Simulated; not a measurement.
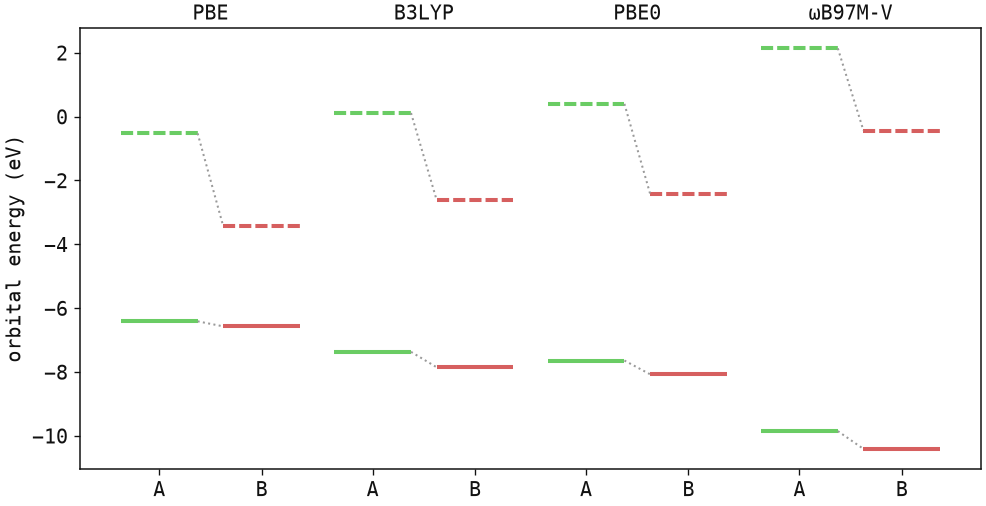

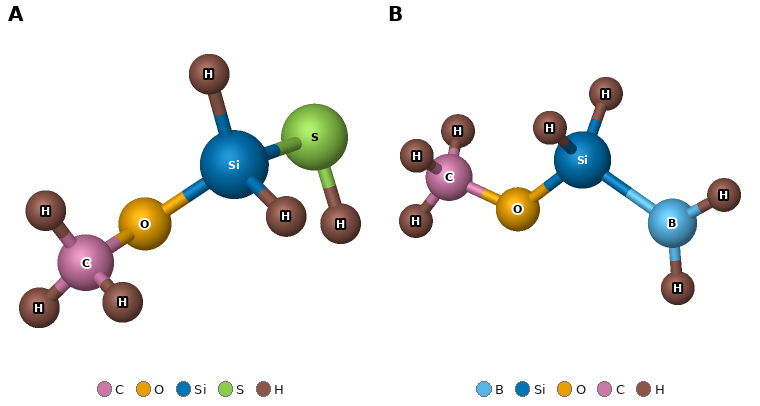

One change: A, CH₆OSSi (SMILES CO[SiH2]S), becomes B, CH₇BOSi (SMILES B[SiH2]OC). SH on Si is replaced by BH₂. HOMO (solid) and LUMO (dashed) computed in def2-TZVPP at PBE0-D4/def2-TZVP geometries, both minima by their frequencies, gas phase. Empty levels above zero depend strongly on the basis.

Q: What does the change do to HOMO and LUMO?

A: PBE: the HOMO falls by 0.16 eV, the LUMO falls by 2.91 eV, and the separation goes from 5.89 to 3.14 eV. B3LYP: the HOMO falls by 0.48 eV, the LUMO falls by 2.73 eV, and the separation goes from 7.48 to 5.24 eV. PBE0: the HOMO falls by 0.43 eV, the LUMO falls by 2.81 eV, and the separation goes from 8.04 to 5.66 eV. ωB97M-V: the HOMO falls by 0.56 eV, the LUMO falls by 2.57 eV, and the separation goes from 11.99 to 9.98 eV.

Q: Do the functionals agree on the effect?

A: They agree on the direction for both levels; the HOMO shift lies between −0.56 and −0.16 eV and the LUMO shift between −2.91 and −2.57 eV, while the separations themselves differ by up to 6.8 eV between functionals.

Note: one conformer of each flexible molecule.
